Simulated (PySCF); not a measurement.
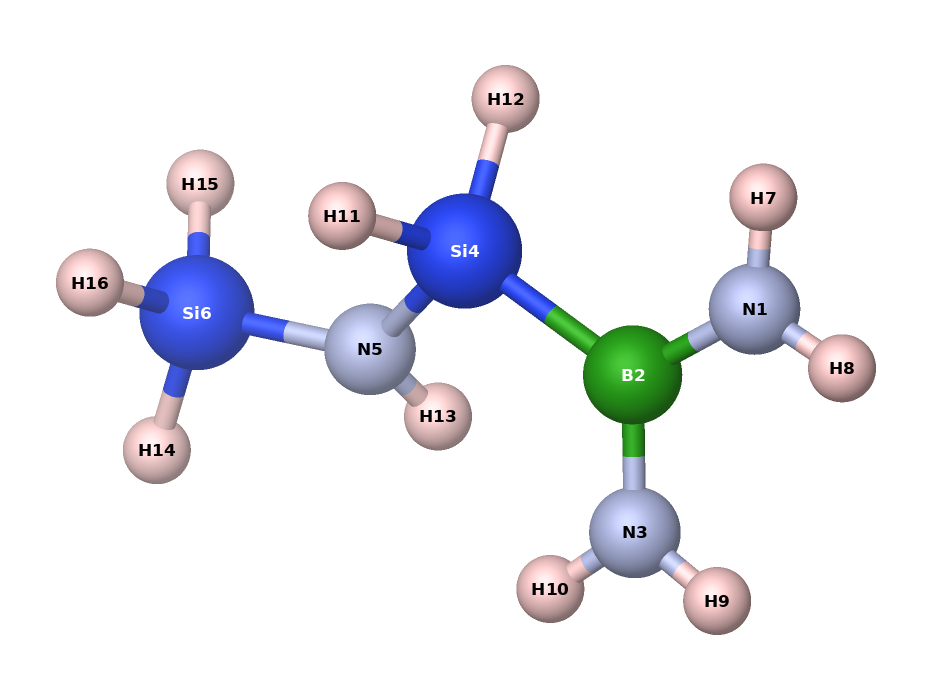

Computed geometry: GFN2-xTB optimisation. No frequency run is at hand to confirm it as a minimum. Method: B3LYP/pcJ-1 indirect spin-spin coupling, non-relativistic, gas phase (PySCF 2.14.0). Isotopes: 11B, 1H, 15N, 29Si.

Give the spin–spin coupling constants of these pairs, with the number of bonds between them: N1/H8, N5/H13, N1/Si4, B2/H8, B2/N5, Si4/Si6, N1/N5, N1/H12, N3/H12, Si4/H10.

```json
{"pair": "N1, H8", "bonds apart": "1", "J (Hz)": "−83.5"}
{"pair": "N5, H13", "bonds apart": "1", "J (Hz)": "−73.7"}
{"pair": "N1, Si4", "bonds apart": "2", "J (Hz)": "9.4"}
{"pair": "B2, H8", "bonds apart": "2", "J (Hz)": "−0.8"}
{"pair": "B2, N5", "bonds apart": "2", "J (Hz)": "−2.1"}
{"pair": "Si4, Si6", "bonds apart": "2", "J (Hz)": "−1.2"}
{"pair": "N1, N5", "bonds apart": "3", "J (Hz)": "0.7"}
{"pair": "N1, H12", "bonds apart": "3", "J (Hz)": "0.6"}
{"pair": "N3, H12", "bonds apart": "3", "J (Hz)": "−1.8"}
{"pair": "Si4, H10", "bonds apart": "3", "J (Hz)": "−4.0"}
```

The geometry is semi-empirical. Around B, Si such bond lengths and angles can be off by a tenth of an ångström or more and by several degrees, and values that hang on the shape move with them.

Timing: the B3LYP/pcJ-1 indirect spin-spin coupling run behind this (16 atoms in its input) needed 1.9 min (wall time) on one thread of Arm Neoverse V1, with a peak memory of 1.1 GiB. The host was shared, so the time is rough.
